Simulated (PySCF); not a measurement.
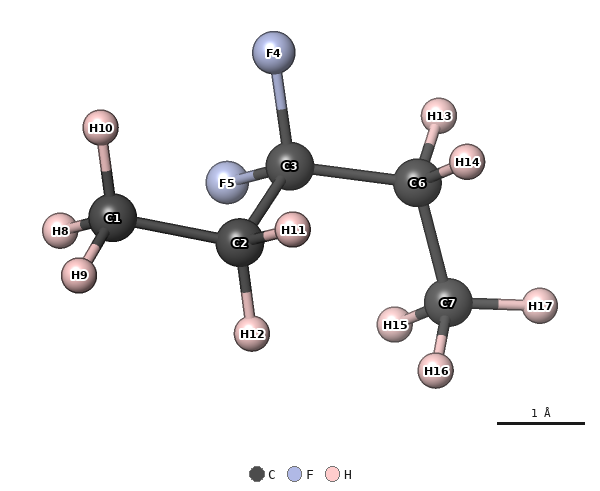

Fig. 1: The structure as given in the input (ball-and-stick view, seen at a tilt; atoms are numbered from 1 in the order of the input). Bond lengths as drawn: C–C 1.52 Å, C–F 1.37 Å and C–H 1.10 Å.

**What a change does: NMR shielding calculation on C5H10F2**

System: C5H10F2 ((CH3CH2)2CF2), SMILES CCC(F)(F)CC.
Method of run 1: GIAO PBE0/6-31G NMR shielding, non-relativistic, gas phase (PySCF 2.14.0).

The geometry comes from this level: PBE0-D3(BJ)/def2-SVP. Text and figures count atoms from 1; the logs count them from 0 in places.

**Input file, run 1**
```
{"job": {"kind": "nmr", "xc": "PBE0", "basis": "6-31G", "pop": true}, "charge": 0, "multiplicity": 1}
C     -2.280330    -0.350414    -0.111002
C     -0.826745    -0.572831     0.270147
C     -0.025544     0.712539     0.314721
F     -0.631662     1.578912     1.179886
F     -0.083024     1.310200    -0.914297
C      1.428403     0.589253     0.724485
C      2.278462    -0.247927    -0.214961
H     -2.355079     0.124993    -1.099454
H     -2.826331    -1.303945    -0.146778
H     -2.779706     0.304804     0.616736
H     -0.748109    -1.047157     1.261576
H     -0.337356    -1.250012    -0.446779
H      1.811939     1.620643     0.776641
H      1.453614     0.189693     1.750552
H      2.200269     0.126362    -1.246400
H      1.978432    -1.306900    -0.214214
H      3.337053    -0.207349     0.079209
```

The first line tells a small driver script what to run in PySCF; the rest is the geometry in Å.

Hardware: 1 CPU thread, shared host.

**Output (run 1)**
```
coarse grid: 13808 points
cycle   1  E = -395.6480999236  dE =  7.218e-01  |g| = 7.462e-01  |ddm| = 3.489e+00
cycle   2  E = -395.5699161311  dE =  7.818e-02  |g| = 1.035e+00  |ddm| = 1.477e+00
cycle   3  E = -395.7619960535  dE = -1.921e-01  |g| = 7.174e-02  |ddm| = 8.469e-01
cycle   4  E = -395.7631742842  dE = -1.178e-03  |g| = 2.160e-02  |ddm| = 8.553e-02
cycle   5  E = -395.7632798203  dE = -1.055e-04  |g| = 2.699e-03  |ddm| = 2.429e-02
cycle   6  E = -395.7632815901  dE = -1.770e-06  |g| = 6.159e-04  |ddm| = 4.172e-03
final grid: 132968 points
cycle   7  E = -395.7330365674  dE = -2.630e-05  |g| = 8.956e-03  |ddm| = 2.264e-02
cycle   8  E = -395.7330261538  dE =  1.041e-05  |g| = 1.176e-02  |ddm| = 1.883e-02
cycle   9  E = -395.7330550564  dE = -2.890e-05  |g| = 9.033e-04  |ddm| = 1.055e-02
cycle  10  E = -395.7330552179  dE = -1.615e-07  |g| = 1.114e-04  |ddm| = 7.951e-04
cycle  11  E = -395.7330552204  dE = -2.467e-09  |g| = 3.623e-05  |ddm| = 1.356e-04
cycle  12  E = -395.7330552207  dE = -3.291e-10  |g| = 6.344e-06  |ddm| = 4.855e-05
converged SCF energy = -395.7330552207

GIAO shielding tensors (ppm)
atom      isotropic    diamagn.    paramagn.     s11        s22        s33       span
  0 C      191.569     244.114     -52.545    184.084    190.298    200.324     16.240
  1 C      170.396     247.827     -77.431    156.903    166.664    187.621     30.719
  2 C       75.874     237.287    -161.413     63.616     71.369     92.637     29.020
  3 F      310.686     473.852    -163.166    211.296    344.057    376.706    165.409
  4 F      324.016     475.713    -151.697    225.832    354.741    391.475    165.643
  5 C      166.735     245.058     -78.323    150.764    160.917    188.525     37.761
  6 C      189.244     246.270     -57.026    180.869    187.533    199.329     18.461
  7 H       31.185      28.591       2.594     25.873     30.263     37.418     11.545
  8 H       31.805      28.670       3.135     27.010     29.201     39.203     12.193
  9 H       31.107      28.777       2.329     25.805     30.072     37.443     11.637
 10 H       31.168      31.029       0.139     26.166     31.370     35.968      9.802
 11 H       30.670      30.901      -0.231     24.903     32.133     34.973     10.070
 12 H       30.634      30.103       0.531     25.955     30.026     35.920      9.965
 13 H       31.071      30.131       0.940     27.020     30.206     35.988      8.967
 14 H       31.291      29.002       2.290     26.557     30.292     37.026     10.469
 15 H       31.674      29.372       2.302     26.727     31.170     37.126     10.399
 16 H       31.655      28.924       2.731     26.991     28.821     39.152     12.161
```

The input of run 2 differs as follows (lines with − go, lines with + come):
```diff
-"basis": "6-31G"
+"basis": "STO-3G"
```

What does this change do to the results?

The total energy of run 2 is 3205.6 kcal/mol higher, which measures the change of settings and not a stability. The HOMO goes from −8.88 to −4.82 eV. The LUMO goes from 2.58 to 8.57 eV. The dipole moment goes from 2.39 to 1.22 D. Of all shieldings, the largest change is that of F4, by +97.8 ppm. The SCF takes 11 iterations against 12. The basis functions go from 83 to 45.

**Output (run 2)**
```
coarse grid: 13808 points
cycle   1  E = -390.5514028780  dE =  6.849e-01  |g| = 5.718e-01  |ddm| = 4.846e+00
cycle   2  E = -390.5679330744  dE = -1.653e-02  |g| = 5.857e-01  |ddm| = 1.492e+00
cycle   3  E = -390.6647000180  dE = -9.677e-02  |g| = 3.160e-02  |ddm| = 7.196e-01
cycle   4  E = -390.6650170230  dE = -3.170e-04  |g| = 1.044e-02  |ddm| = 5.757e-02
cycle   5  E = -390.6650498060  dE = -3.278e-05  |g| = 1.983e-03  |ddm| = 1.696e-02
cycle   6  E = -390.6650512017  dE = -1.396e-06  |g| = 1.913e-04  |ddm| = 3.329e-03
final grid: 132968 points
cycle   7  E = -390.6246524368  dE = -1.059e-05  |g| = 4.687e-03  |ddm| = 1.528e-02
cycle   8  E = -390.6246537066  dE = -1.270e-06  |g| = 4.263e-03  |ddm| = 1.154e-02
cycle   9  E = -390.6246591949  dE = -5.488e-06  |g| = 2.232e-04  |ddm| = 5.522e-03
cycle  10  E = -390.6246592094  dE = -1.456e-08  |g| = 2.605e-05  |ddm| = 3.019e-04
cycle  11  E = -390.6246592097  dE = -2.775e-10  |g| = 3.397e-06  |ddm| = 5.234e-05
converged SCF energy = -390.6246592097

GIAO shielding tensors (ppm)
atom      isotropic    diamagn.    paramagn.     s11        s22        s33       span
  0 C      217.652     243.085     -25.433    211.152    213.143    228.661     17.509
  1 C      210.512     247.676     -37.164    199.489    210.134    221.914     22.425
  2 C      145.729     252.367    -106.638    118.911    149.239    169.037     50.126
  3 F      408.498     456.270     -47.772    378.939    394.016    452.538     73.599
  4 F      412.656     457.867     -45.211    378.640    397.876    461.451     82.811
  5 C      209.069     244.204     -35.135    198.982    206.862    221.361     22.379
  6 C      217.382     243.327     -25.944    210.987    212.938    228.221     17.234
  7 H       31.716      30.327       1.389     25.796     30.267     39.084     13.288
  8 H       31.839      28.927       2.912     26.340     28.267     40.909     14.569
  9 H       31.689      29.650       2.039     25.802     30.033     39.232     13.430
 10 H       31.863      32.827      -0.963     25.863     30.736     38.991     13.128
 11 H       31.695      34.040      -2.345     24.930     32.028     38.127     13.197
 12 H       31.369      30.199       1.170     25.219     29.466     39.422     14.202
 13 H       31.742      31.179       0.563     26.306     29.810     39.110     12.804
 14 H       31.876      30.610       1.266     26.252     30.368     39.008     12.756
 15 H       32.057      31.354       0.703     26.342     31.076     38.752     12.411
 16 H       31.803      28.279       3.524     26.354     28.024     41.030     14.676
```

**The two runs side by side**

```tsv
quantity	run 1	run 2
outcome	converged	converged
total energy (hartree)	−395.733055	−390.624659
HOMO (eV)	−8.88	−4.82
LUMO (eV)	2.58	8.57
dipole moment (D)	2.39	1.22
shielding of C1 (ppm)	191.6	217.7
shielding of C2 (ppm)	170.4	210.5
shielding of C3 (ppm)	75.9	145.7
shielding of F4 (ppm)	310.7	408.5
shielding of F5 (ppm)	324.0	412.7
shielding of C6 (ppm)	166.7	209.1
shielding of C7 (ppm)	189.2	217.4
SCF iterations	12	11
basis functions	83	45
wall time (shared host)	13 s	5.9 s
```
